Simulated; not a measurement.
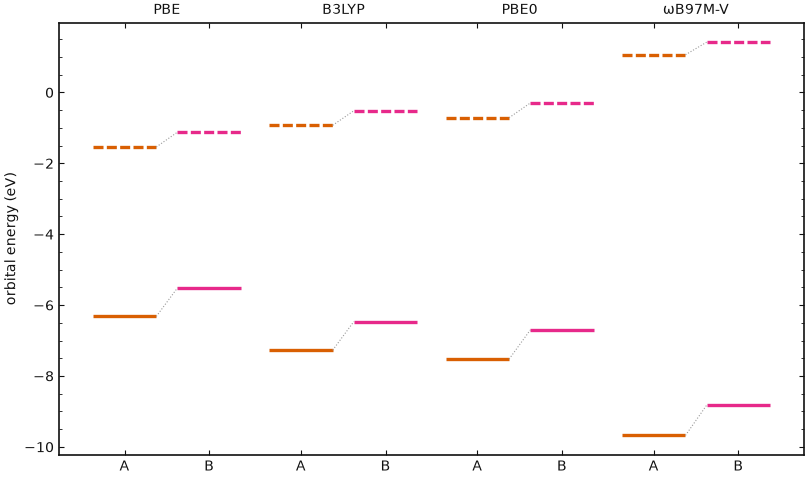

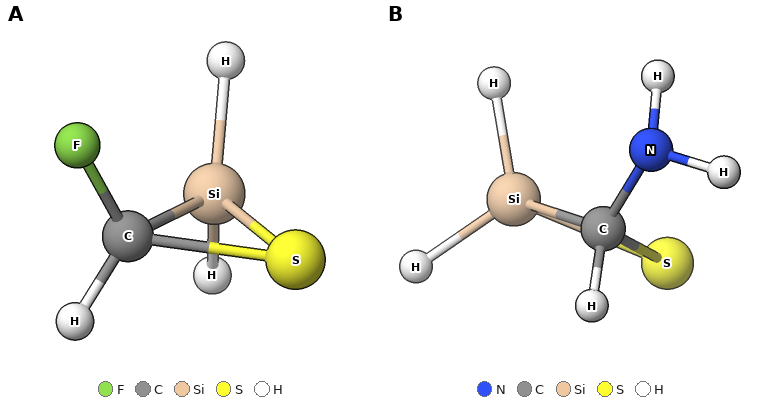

One change: A, CH₃FSSi (SMILES F[C@H]1[SiH2]S1), becomes B, CH₅NSSi (SMILES N[C@H]1[SiH2]S1). F on C is replaced by NH₂. HOMO (solid) and LUMO (dashed) computed in def2-TZVPP at PBE0-D4/def2-TZVP geometries, both minima by their frequencies, gas phase. Empty levels above zero depend strongly on the basis.

Q: What does the change do to HOMO and LUMO?

A: PBE: the HOMO rises by 0.81 eV, the LUMO rises by 0.42 eV, and the separation goes from 4.78 to 4.40 eV. B3LYP: the HOMO rises by 0.81 eV, the LUMO rises by 0.41 eV, and the separation goes from 6.35 to 5.95 eV. PBE0: the HOMO rises by 0.82 eV, the LUMO rises by 0.42 eV, and the separation goes from 6.81 to 6.41 eV. ωB97M-V: the HOMO rises by 0.85 eV, the LUMO rises by 0.35 eV, and the separation goes from 10.74 to 10.24 eV.

Q: Do the functionals agree on the effect?

A: They agree on the direction for both levels; the HOMO shift lies between 0.81 and 0.85 eV and the LUMO shift between 0.35 and 0.42 eV, while the separations themselves differ by up to 6.0 eV between functionals.
